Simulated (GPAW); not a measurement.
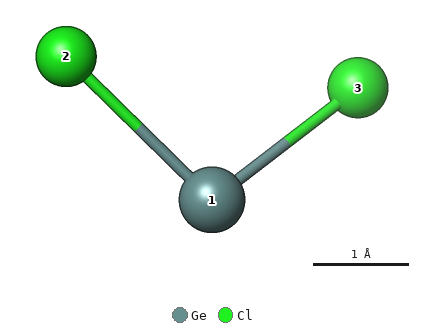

Fig. 1: The structure as given in the input (ball-and-stick view, seen at a tilt; atoms are numbered from 1 in the order of the input). Sticks mark near contacts. Bond lengths as drawn: Cl–Ge 2.16 Å.

# GeCl₂: property calculation

The run: property calculation of GeCl₂, SMILES [Cl][Ge][Cl]. Method and program: BLYP (no datasets)/dzp, scalar-relativistic datasets (GPAW 26.7.0).

The geometry comes from this level: GFN2-xTB.

### The input (mol_sp.py)
```python
import numpy as np
from ase.io import read
from ase.units import Debye
from gpaw import GPAW

molecule = read("mol.xyz")
molecule.center(vacuum=4.5)

calc = GPAW(mode="lcao", xc="BLYP", h=0.2, maxiter=53, basis="dzp", txt="-")
molecule.calc = calc

energy = molecule.get_potential_energy()
print(f"Energy = {energy:.5f} eV")
forces = molecule.get_forces()
print("Forces (eV/Ang)")
for symbol, f in zip(molecule.symbols, forces):
    print(f'{symbol:2} {f[0]:9.4f} {f[1]:9.4f} {f[2]:9.4f}')
dipole = molecule.get_dipole_moment() / Debye
print(f"Dipole = {np.linalg.norm(dipole):.3f} D")
homo, lumo = calc.get_homo_lumo()
print(f"HOMO                    {homo:.3f} eV")
print(f"LUMO                    {lumo:.3f} eV")
print(f"Gap = {lumo - homo:.3f} eV")
```

### File mol.xyz
```
3

Ge     0.004890    -0.007110    -0.931180
Cl     1.647840    -0.018820     0.474730
Cl    -1.652730     0.025930     0.456450
```

Launched with:
```bash
python mol_sp.py > mol_sp.log
```

### The program's output
```
__  _  _
 | _ |_)|_||  |
 |__||  | ||/\| - 26.7.0

units:  Angstrom and eV
cores:  1
OpenMP: False

Versions:
  Python: 3.12.14
  ASE:    3.29.0
  Numpy:  2.5.5
  Scipy:  1.18.1
  Libxc:  7.0.0

        _gpaw.cpython-312-aarch64-linux-gnu.so

Input parameters:
  mode=LCAO(),
  basis={'default': 'dzp'},
  h=0.2,
  maxiter=53,
  xc=XC(name='BLYP')
FileNotFoundError: Could not find required PAW dataset file "Ge.BLYP".

You need to set the GPAW_SETUP_PATH environment variable to point to
the directories where PAW dataset and basis files are stored.  See
```

### What the run reported

| quantity | value |
| --- | --- |
| outcome | refused by the program |
| hardware | 1 thread of Arm Neoverse V2, 24 GiB of memory available, shared host |

### What went wrong

Some settings of this run were drawn to be unusual or wrong (xc set to BLYP (no datasets) (from LDA (PW92))). The program refused the input.

The GPAW run behind this (3 atoms in its input) lasted 0.59 s of wall time on one thread of Arm Neoverse V2. The machine was shared with other jobs, which can slow a run.
